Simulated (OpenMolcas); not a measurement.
CH4OZn: excited-state calculation (part 1 of 3)

- system: CH4OZn
- method: CASSCF/ANO-RCC-VDZ, DKH2 (OpenMolcas 26.06)

The geometry comes from this level: PBE0-D4/def2-TZVP.

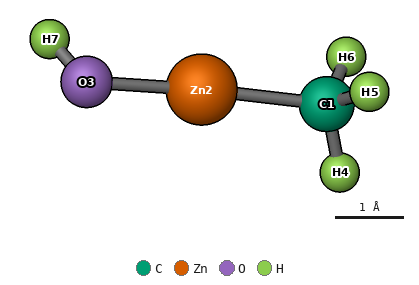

Fig. 1: The structure as given in the input (ball-and-stick view, seen at a tilt; atoms are numbered from 1 in the order of the input). Sticks mark near contacts.

## Input file
```
* CH4OZn CASSCF

&GATEWAY
 Coord
 7
 angstrom
 C       -0.984000       0.656300      -0.330100
 Zn       0.573500      -0.400800       0.047300
 O        2.028700      -1.399800       0.276400
 H       -1.755800       0.047700      -0.805700
 H       -0.734800       1.481900      -0.999900
 H       -1.397000       1.075000       0.590000
 H        2.330400      -1.528500       1.176300
 Basis = ANO-RCC-VDZ
 Group = NoSym
 RICD

&SEWARD

&RASSCF
 FileOrb = $CurrDir/step2.RasOrb
 Spin = 1
 Nactel = 4 0 0
 Inactive = 22
 Ras2 = 5
 CIRoot = 6 6 1
 OrbListing = Nothing
 OrbAppear = Compact

&RASSI
 NrOfJobIphs = 1 all
```

Hardware: 1 thread of AMD EPYC (Zen 3), 176 GiB of memory available, shared host.

Run as:
```bash
export MOLCAS_MEM=1860
pymolcas step6.input > step6.log
```

## The program's output
```
--- Start Module: gateway ---

                                              &GATEWAY

                       available to each process: 1.9 GB of memory, 1 thread

++    Symmetry information:
      ---------------------

                    Character Table for C1

                             E
                    a        1  x, y, xy, Rz, z, xz, Ry, yz, Rx, I
--

++    Basis set information:
      ----------------------

      Basis set label: C.ANO-RCC...3S2P.

      Electronic valence basis set:
      ------------------
      Associated Effective Charge   6.000000 au
      Associated Actual Charge      6.000000 au
      Nuclear Model: Point charge

      Shell  nPrim  nBasis  Cartesian Spherical Contaminant
         s      14       3        X
         p       9       2        X

      Basis set label: ZN.ANO-RCC...5S4P2D.

      Electronic valence basis set:
      ------------------
      Associated Effective Charge  30.000000 au
      Associated Actual Charge     30.000000 au
      Nuclear Model: Point charge

      Shell  nPrim  nBasis  Cartesian Spherical Contaminant
         s      21       5        X
         p      15       4        X
         d      10       2                 X

      Basis set label: O.ANO-RCC...3S2P.

      Electronic valence basis set:
      ------------------
      Associated Effective Charge   8.000000 au
      Associated Actual Charge      8.000000 au
      Nuclear Model: Point charge

      Shell  nPrim  nBasis  Cartesian Spherical Contaminant
         s      14       3        X
         p       9       2        X

      Basis set label: H.ANO-RCC...2S.

      Electronic valence basis set:
      ------------------
      Associated Effective Charge   1.000000 au
      Associated Actual Charge      1.000000 au
      Nuclear Model: Point charge

      Shell  nPrim  nBasis  Cartesian Spherical Contaminant
         s       8       2        X
--

++    Molecular structure info:
      -------------------------

                    ************************************************
                    **** Cartesian Coordinates / bohr, angstrom ****
                    ************************************************

     Center  Label                x              y              z                     x              y              z
        1      C1              -1.859491       1.240227      -0.623799             -0.984000       0.656300      -0.330100
        2      ZN2              1.083758      -0.757402       0.089384              0.573500      -0.400800       0.047300
        3      O3               3.833687      -2.645239       0.522320              2.028700      -1.399800       0.276400
        4      H4              -3.317981       0.090140      -1.522552             -1.755800       0.047700      -0.805700
        5      H5              -1.388571       2.800385      -1.889537             -0.734800       1.481900      -0.999900
        6      H6              -2.639947       2.031456       1.114938             -1.397000       1.075000       0.590000
        7      H7               4.403818      -2.888446       2.222885              2.330400      -1.528500       1.176300

                    ***************************************
                    *    InterNuclear Distances / bohr    *
                    ***************************************

               1 C1            2 ZN2           3 O3            4 H4            5 H5            6 H6
    1 C1       0.000000
    2 ZN2      3.627928        0.000000
    3 O3       6.987325        3.363551        0.000000
    4 H4       2.063408        4.763609        7.925286        0.000000
    5 H5       2.063481        4.763023        7.921102        3.347048        0.000000
    6 H6       2.063580        4.763976        8.008159        3.344367        3.344259        0.000000
    7 H7       8.023627        4.485083        1.810005        9.084407        9.100911        8.663002

               7 H7
    7 H7       0.000000

                    *******************************************
                    *    InterNuclear Distances / angstrom    *
                    *******************************************

               1 C1            2 ZN2           3 O3            4 H4            5 H5            6 H6
    1 C1       0.000000
    2 ZN2      1.919817        0.000000
    3 O3       3.697533        1.779914        0.000000
    4 H4       1.091909        2.520793        4.193881        0.000000
    5 H5       1.091947        2.520483        4.191667        1.771182        0.000000
    6 H6       1.091999        2.520988        4.237735        1.769763        1.769706        0.000000
    7 H7       4.245920        2.373404        0.957813        4.807261        4.815995        4.584263

               7 H7
    7 H7       0.000000

                    **************************************
                    *    Valence Bond Angles / degree    *
                    **************************************
                          Atom centers                 Phi
                      4 H4       1 C1       5 H5       108.39
                      4 H4       1 C1       6 H6       108.26
                      5 H5       1 C1       6 H6       108.26
--

            Nuclear Potential Energy            171.56152885 au

--- Stop Module: gateway /rc=_RC_ALL_IS_WELL_ ---
--- Module gateway spent 2 seconds ---

--- Start Module: seward ---

                                              &SEWARD

                       available to each process: 1.9 GB of memory, 1 thread

               SEWARD will generate:
                  Multipole Moment integrals up to order  2
                  Kinetic Energy integrals
                  Nuclear Attraction integrals (point charge)
                  One-Electron Hamiltonian integrals
                  Velocity integrals
                  Relativistic Douglas-Kroll-Hess integrals:
                    - Parametrization         : EXP
                    - DKH order of Hamiltonian: 2
                    - DKH order of Properties : 0
                         - multipole moment operators
                         - electric potential operators
                         - contact operators
                  Orbital angular momentum around (  1.0976  -0.7691   0.0678 )
                  Velocity quadrupole around (  1.0976  -0.7691   0.0678 )
                  Atomic mean-field integrals
                  RI decomposed two-electron repulsion integrals stored Cholesky style
                   - acCD auxiliary basis
                   - CD Threshold:   1.00E-04

                   Integrals are discarded if absolute value <: 1.00E-14
                   Integral cutoff threshold is set to       <: 1.00E-16

            Nuclear Potential Energy            171.56152885 au

      Basis set specifications :
      Symmetry species         a
      Basis functions           53

--- Stop Module: seward /rc=_RC_ALL_IS_WELL_ ---
--- Module seward spent 1 second ---

--- Start Module: rasscf ---

                                              &RASSCF

                       available to each process: 1.9 GB of memory, 1 thread

      Header of the ONEINT file:
      --------------------------

      OrdInt status: non-squared

      Cartesian coordinates in angstrom:
      -----------------------------------------------------
      No.  Label        X            Y            Z
      -----------------------------------------------------
       1   C1        -0.98400000   0.65630000  -0.33010000
       2   ZN2        0.57350000  -0.40080000   0.04730000
       3   O3         2.02870000  -1.39980000   0.27640000
       4   H4        -1.75580000   0.04770000  -0.80570000
       5   H5        -0.73480000   1.48190000  -0.99990000
       6   H6        -1.39700000   1.07500000   0.59000000
       7   H7         2.33040000  -1.52850000   1.17630000
      -----------------------------------------------------
      Nuclear repulsion energy =  171.56152885

++    Wave function specifications:
      -----------------------------

      Number of closed shell electrons          44
      Number of electrons in active shells       4
      Max number of holes in RAS1 space          0
      Max nr of electrons in RAS3 space          0
      Number of inactive orbitals               22
      Number of active orbitals                  5
      Number of secondary orbitals              26
      Spin quantum number                      0.0
      State symmetry                             1
--

++    Orbital specifications:
      -----------------------

      Symmetry species                           1
                                                 a
      Frozen orbitals                            0
      Inactive orbitals                         22
      Active orbitals                            5
      RAS1 orbitals                              0
      RAS2 orbitals                              5
      RAS3 orbitals                              0
      Secondary orbitals                        26
      Deleted orbitals                           0
      Number of basis functions                 53
--

++    CI expansion specifications:
      ----------------------------

      Number of CSFs                            50
      Number of spin combinations               55
      Number of determinants                   100
      Number of root(s) required                 6
      Root chosen for geometry opt.              6
      CI roots used                              1     2     3     4     5     6
      weights                                0.167 0.167 0.167 0.167 0.167 0.167
      highest root included in the CI            6
      max. size of the explicit Hamiltonian     50
--

++    Optimization specifications:
      ----------------------------

      RASSCF algorithm: LK RI/DF
      Maximum number of macro iterations       200
      Maximum number of SX iterations          100
      Threshold for RASSCF energy            1.000E-08
      Threshold for max MO rotation          1.000E-01
      Threshold for max BLB element          1.000E-04
      Level shift parameter                  5.000E-01
      Make Quasi-Newton update
--

      The MO-coefficients are taken from the file:
      step2.RasOrb
      Title: RASSCF average (pseudo-natural) orbitals

      Total molecular charge    0.00

      ************************************************************************************************************************
      *                                            Wave function control section                                             *
      ************************************************************************************************************************

                                         RASSCF iterations: Energy and convergence statistics
                                         ----------------------------------------------------

          iter iter root      energy       change     param      element    value   shift minimum  type update hh:mm:ss
 Nr of preliminary CI iterations:   1
      Total energies have been shifted. Add                -1000.00 au
        1   1    3    0  -909.14251003    0.00E+00   1.02E-05   22  26 1 -4.89E-06   0.52   0.00    SX    NO    0:00:00
        2   1    3    0  -909.14251003   -3.49E-10   8.63E-06   22  26 1 -3.48E-06   0.52   0.00    SX    NO    0:00:00
        3   1    3    0  -909.14251003   -1.44E-10   7.22E-06   22  26 1 -2.56E-06   0.52   0.00    SX    NO    0:00:00
        4   1    3    0  -909.14251003   -8.82E-11   6.01E-06   22  26 1 -1.87E-06   0.52   0.00    SX    NO    0:00:00
      Convergence after  4 iterations
        5   1    3    0  -909.14251003   -5.02E-11   6.01E-06   19  24 1  1.47E-06   0.52   0.00    SX    NO    0:00:00

      ************************************************************************************************************************
                                                      Wave function printout:
                       occupation of active orbitals, and spin coupling of open shells (u,d: Spin up or down)
      ************************************************************************************************************************

      Note: transformation to natural orbitals
      has been made, which may change the order of the CSFs.

      printout of CI-coefficients larger than  0.05 for root  1
      energy=   -1909.325262
      conf/sym  11111     Coeff  Weight
             1  22000  -0.92073 0.84774
             2  2ud00  -0.09328 0.00870
             3  2u0d0   0.26093 0.06809
             7  u200d  -0.26074 0.06798

      printout of CI-coefficients larger than  0.05 for root  2
      energy=   -1909.145358
      conf/sym  11111     Coeff  Weight
             5  u2d00   0.70888 0.50251
             6  u20d0  -0.70021 0.49029

      printout of CI-coefficients larger than  0.05 for root  3
      energy=   -1909.116921
      conf/sym  11111     Coeff  Weight
             1  22000  -0.06336 0.00401
             2  2ud00   0.67975 0.46207
             3  2u0d0  -0.50380 0.25381
             7  u200d  -0.52231 0.27280
            25  02002   0.05319 0.00283

      printout of CI-coefficients larger than  0.05 for root  4
      energy=   -1909.100510
      conf/sym  11111     Coeff  Weight
             5  u2d00  -0.70062 0.49087
             6  u20d0  -0.70742 0.50044
            24  020ud   0.05028 0.00253

      printout of CI-coefficients larger than  0.05 for root  5
      energy=   -1909.085696
      conf/sym  11111     Coeff  Weight
             1  22000  -0.05809 0.00337
             2  2ud00   0.72411 0.52434
             3  2u0d0   0.50763 0.25769
             7  u200d   0.45505 0.20707
            10  20020   0.05188 0.00269

      printout of CI-coefficients larger than  0.05 for root  6
      energy=   -1909.081314
      conf/sym  11111     Coeff  Weight
             4  2u00d   0.99545 0.99092
            12  200ud   0.06580 0.00433
            19  ud002  -0.06127 0.00375

      Natural orbitals and occupation numbers for root  1
      sym 1:   1.972468   1.970810   0.000168   0.029207   0.027347

      Natural orbitals and occupation numbers for root  2
      sym 1:   1.000029   1.999020   0.999950   0.000754   0.000247

      Natural orbitals and occupation numbers for root  3
      sym 1:   1.720440   1.299881   0.699766   0.000428   0.279485

      Natural orbitals and occupation numbers for root  4
      sym 1:   1.000710   1.998358   0.000957   0.999083   0.000892

      Natural orbitals and occupation numbers for root  5
      sym 1:   1.794077   1.213056   0.785687   0.001392   0.205786

      Natural orbitals and occupation numbers for root  6
      sym 1:   1.998970   1.000811   0.000871   0.000194   0.999155

      ************************************************************************************************************************
      *                                                    Final results                                                     *
      ************************************************************************************************************************

++    Final optimization conditions:
      ------------------------------
```

The OpenMolcas run behind this (7 atoms in its input) needed 9 s of wall time on one thread of AMD EPYC 7R43 (Zen 3). The machine was shared with other jobs, which can slow a run.
